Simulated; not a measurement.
# Electrostatic potential of S/Mo(100)

A slab of S/Mo(100) between vacuum on both sides (PBE, 6 × 6 k-points in the plane). The curve is the electrostatic potential energy of an electron, averaged over planes parallel to the surface; zero is the Fermi level.

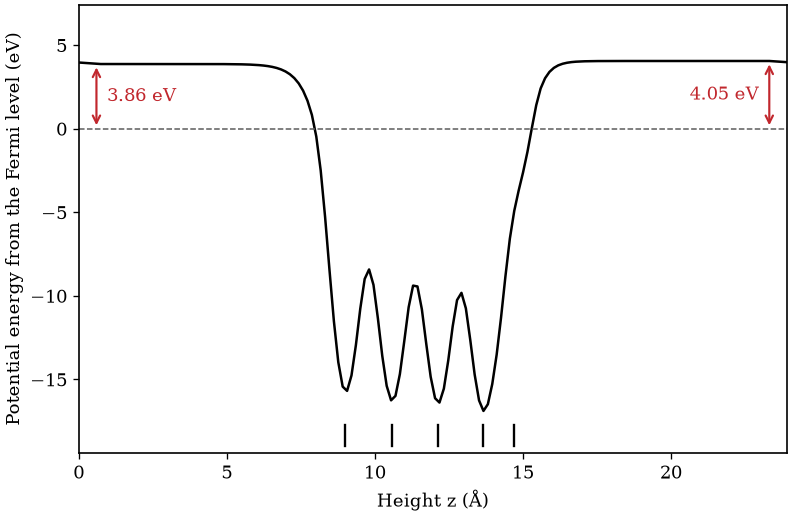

Away from the slab the potential is flat, and its height above the Fermi level is the work function: 4.05 eV on the upper face and 3.86 eV on the lower one. The difference of 0.19 eV is the step that the slab's dipole makes between its two sides. The ticks at the foot mark the five atomic layers, the adsorbate among them, 5.7 Å from the first to the last. There is one S atom to 19.8 Å² of surface. S sits on the upper face alone, in hollows; whether it would rather sit elsewhere isn't told here. The lower face is bare. Near the atoms the curve depends on how their cores are smoothed; only its flat parts count here. With so few layers the work function can still change by about a tenth of an eV as the slab grows.

Unless a measurement is named, the values are calculated.

Measured cost: 3.6 min on 4 threads of Arm Neoverse V1, shared host (relaxation of atoms and DOS, PBE, Mo8S, 18 atoms, k-mesh 6×6×1, cutoff 420 eV).
